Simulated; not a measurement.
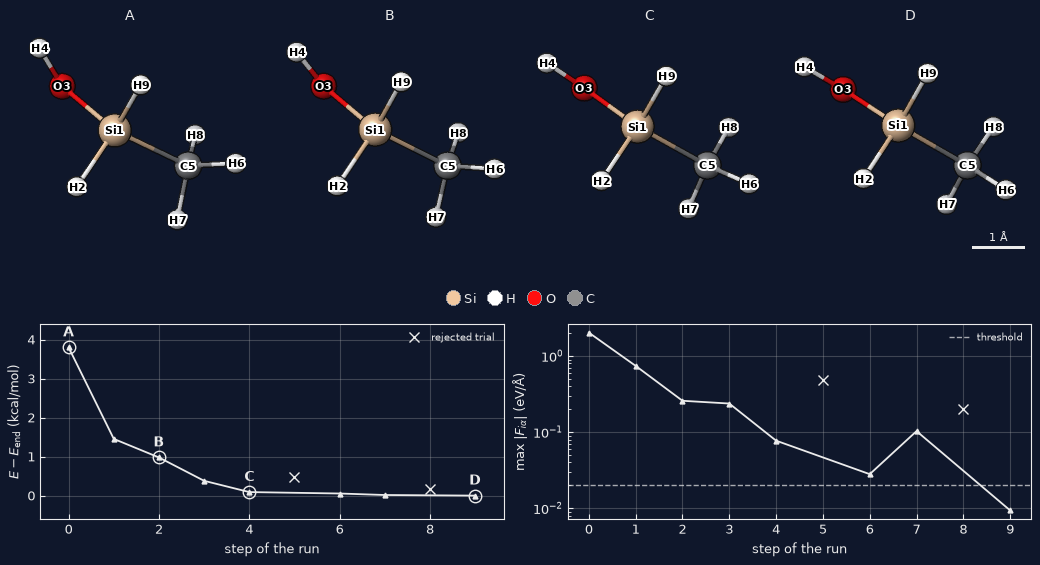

Frames of a relaxation of CH₆OSi, marked on the history of the run. A ball-and-stick model, seen from a free direction.

The run prepares the start of a later molecular dynamics calculation, from a guessed geometry.

These are results of an electronic-structure code, RKS PBE0-D4/6-31G*, not measurements.

Input file:
```yaml
crystal:
  periodic: [false, false, false]
  atoms:
    - { symbol: Si, position_ang: [0.0, 0.0, 0.0] }
    - { symbol: H, position_ang: [0.0, 0.0, 1.46] }
    - { symbol: O, position_ang: [1.5842, 0.0, -0.5594] }
    - { symbol: H, position_ang: [1.9006, -0.9521, -0.6761] }
    - { symbol: C, position_ang: [-0.8808, 1.5259, -0.6227] }
    - { symbol: H, position_ang: [-1.9334, 1.2723, -0.8671] }
    - { symbol: H, position_ang: [-0.8624, 2.3106, 0.1622] }
    - { symbol: H, position_ang: [-0.3704, 1.9025, -1.5336] }
    - { symbol: H, position_ang: [-0.6877, -1.1914, -0.4862] }
basis:
  gaussian: { orbitals: "6-31G*" }
hamiltonian:
  xc: pbe0
  dispersion: d4
relax:
  f_tol: 0.02
  max_steps: 40
```

Run as
```bash
dft run input.yaml --threads 1 --pin off --max-ram 2048MiB --backend cpu --events-out ev --progress --plain --runs-dir out
```

### What happens along the run?

H6 moves most after the best rigid fit: 0.55 Å. Largest moves by element: H 0.55 Å, Si 0.12 Å, O 0.06 Å, C 0.02 Å. Near-neighbour distances that change, for instance: O3–H4 1.010 → 0.963 Å, Si1–H2 1.460 → 1.497 Å, C5–H7 1.110 → 1.095 Å, C5–H6 1.110 → 1.096 Å. Bond angles that change, for instance: Si1–O3–H4 109.5° → 115.9°, O3–Si1–C5 109.5° → 106.8°, H2–Si1–H9 109.5° → 106.8°. Among other motions, groups turn about Si1–C5 by about 35°, Si1–O3 by about 30°. Over 7 accepted moves (9 points after the start) the energy falls by 3.80 kcal/mol. The largest force component goes from 2 to 0.0094 eV/Å. The line search rejected the trial steps at points 5, 8 of the run, counted from 0. From step 0 to 2: H7 moves most (0.12 Å), energy −2.82 kcal/mol. From step 2 to 4: H atoms move most (0.31 Å), energy −0.89 kcal/mol. From step 4 to 9: H6 moves most (0.13 Å), energy −0.09 kcal/mol.

Timing: the PBE0-D4/6-31G* relaxation behind this (9 atoms in its input) took 24 s on one thread of Arm Neoverse V1, with a peak memory of 0.13 GiB. The host was shared with other jobs. The program was a development build.
